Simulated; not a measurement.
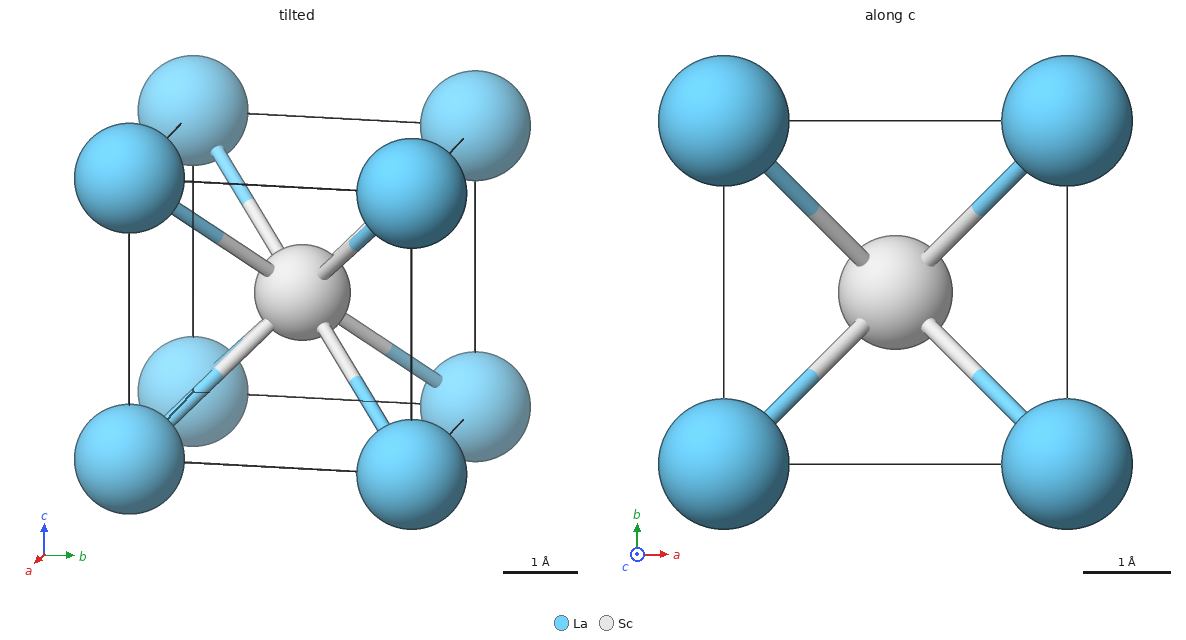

Shown here is a ball-and-stick view of the crystal, taken slightly off an axis and along the c axis. The frame is the conventional unit cell; atoms at its boundary are shown with their periodic copies.

LaSc, caesium chloride (CsCl, B2) type, space group Pm-3m (No. 221), a = 3.948 Å, b = 3.948 Å, c = 3.948 Å, α = 90.00°, β = 90.00°, γ = 90.00°. The structure comes from a structure type filled with these elements by a generator (whether the compound takes this form wasn't checked). Earlier steps of the study may have refined or changed the cell and positions. It went into a calculation with the program.

This one geometry was computed with an electronic-structure code (DFT, plane waves, PAW) at three levels of theory: PBE, PBEsol and r2SCAN.

### Which level gives the highest pressure at this volume, and what does that say about its equilibrium volume?

Highest: PBE (0.0 GPa) and r2SCAN (0.2 GPa), which points to the largest equilibrium volume. Lowest, with the smallest volume: PBEsol (-2.2 GPa). Levels within 0.5 GPa of each other can't be told apart.

### How does the band gap change with the level of theory?

All levels give a metal.

### Collect the results in a table.

| level | cutoff (eV) | k-mesh of the run's cell | gap (eV) | pressure (GPa) |
| --- | --- | --- | --- | --- |
| PBE | 420 | 14×14×14 | metal | 0.0 |
| PBEsol | 420 | 14×14×14 | metal | -2.2 |
| r2SCAN | 500 | 14×14×14 | metal | 0.2 |

Gaps are taken on the k-mesh, the band path or extra points of each run.

Wall time of the runs with 2 atoms in the input: PBEsol single point, 20 s; PBE single point, 22 s; r2SCAN single point, 34 s. They ran on one thread of Intel Xeon Platinum 8375C (Ice Lake). Launch command: `dft run input.yaml --threads 1 --pin off --max-ram 2048MiB --backend cpu --events-out ev --progress --plain --runs-dir out`. This isn't a like-for-like benchmark. The hosts were shared with other jobs. The program was a development build.
